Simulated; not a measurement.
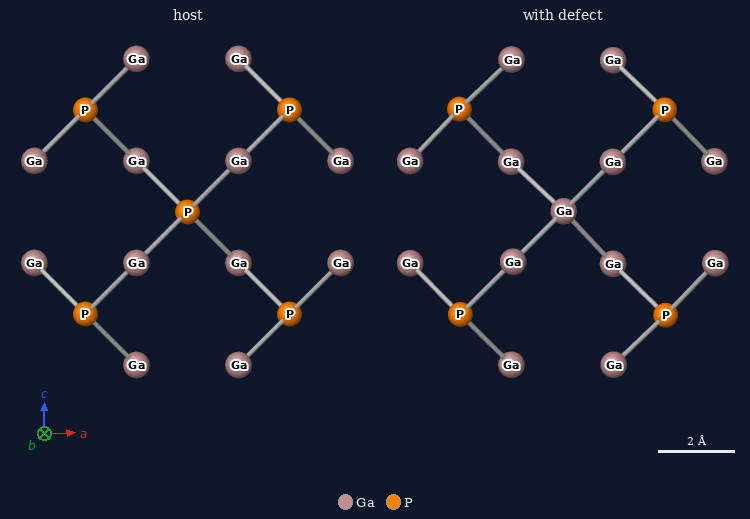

Left: perfect GaP. Right: the same region with one point defect, after relaxing the atoms in a supercell of 64 sites. The picture is a ball-and-stick view of the atoms within 4.6 Å of one point, in a slice 3.4 Å thick across the line of sight, seen along the b axis.

All numbers below come from DFT, PBEsol, PAW, plane waves. (plane-wave cutoff 420 eV; k-point mesh 1 × 1 × 1; mesh shifted by (0.25, 0.25, 0.25); no spin polarisation) Fermi-Dirac smearing of 0.01 eV. A uniform background neutralises the charged cell. The axes drawn are those of the host's conventional cell.

Question: What kind of defect was made?

Answer: A phosphorus atom is replaced by gallium.

The charge state of the cell is −2.

Question: What does the relaxation do around it?

Answer: In the host the P atom has 4 Ga at 2.35 Å; the Ga atom ends with 4 Ga at 2.33 Å. Of the host's atoms, a gallium atom moves furthest from its site, by 0.07 Å.

Limits of the set-up: the cell is charged, on a uniform background, and energies carry no finite-size correction.

Cost: the PBEsol relaxation behind this (64 atoms in its input) took 3.3 s (wall time) on one NVIDIA GB200 GPU, with 8 threads of Arm Neoverse V2. The machine was shared, so the time is rough. The program was a development build.
